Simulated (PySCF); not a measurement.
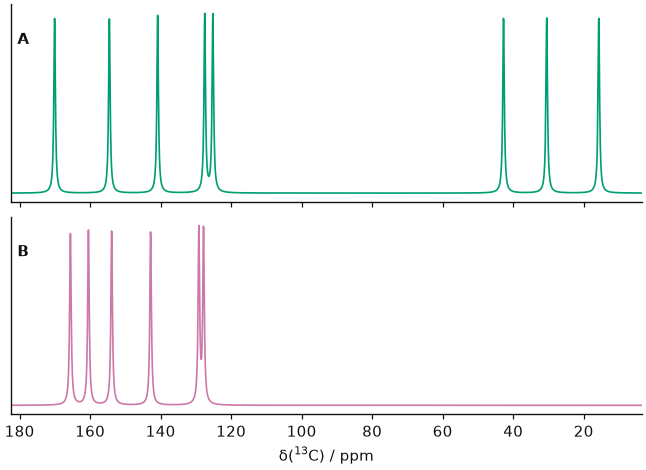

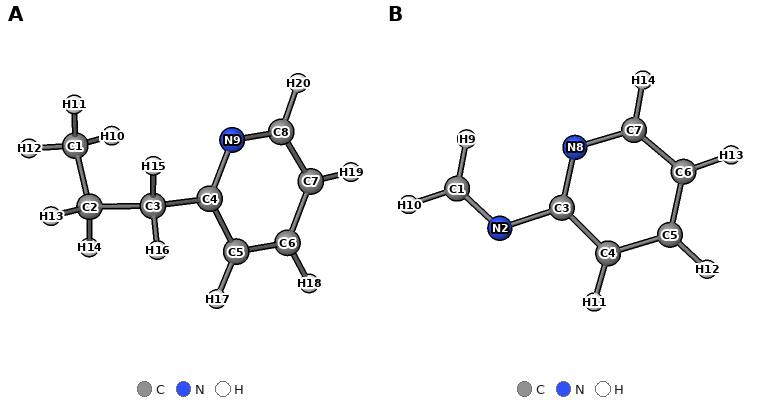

Related molecules: A is C₈H₁₁N (2-propylpyridine), SMILES CCCc1ccccn1; B is C₆H₆N₂, SMILES C=Nc1ccccn1. GIAO ¹³C shifts against TMS, WP04/pcSseg-1 in PySCF 2.14.0, at a PBE0-D3(BJ)/def2-SVP geometry (no frequency check); fully decoupled, line heights follow the number of nuclei within a panel, widths are arbitrary (no quadrupolar broadening); values of one conformer, averaged over nuclei that symmetry, rotation about single bonds or inversion at nitrogen exchange, these motions taken as fast; other conformers aren't averaged in.

### Assign the ¹³C signals of each molecule.

A: 170.1 (C4); 154.5 (C8); 140.8 (C6); 127.5 (C5); 125.2 (C7); 42.7 (C3); 30.5 (C2); 15.7 (C1)
B: 165.6 (C3); 160.5 (C1); 153.9 (C7); 142.8 (C5); 129.2 (C4); 127.8 (C6)

The order of signals that lie close, as those under 2 ppm apart, is within the error of the method.

Timing: of two timed runs behind this (WP04/pcSseg-1 NMR shielding; inputs of 14 to 20 atoms), the shorter took 16 s of wall time and the longer 34 s, on one thread (processor not recorded).
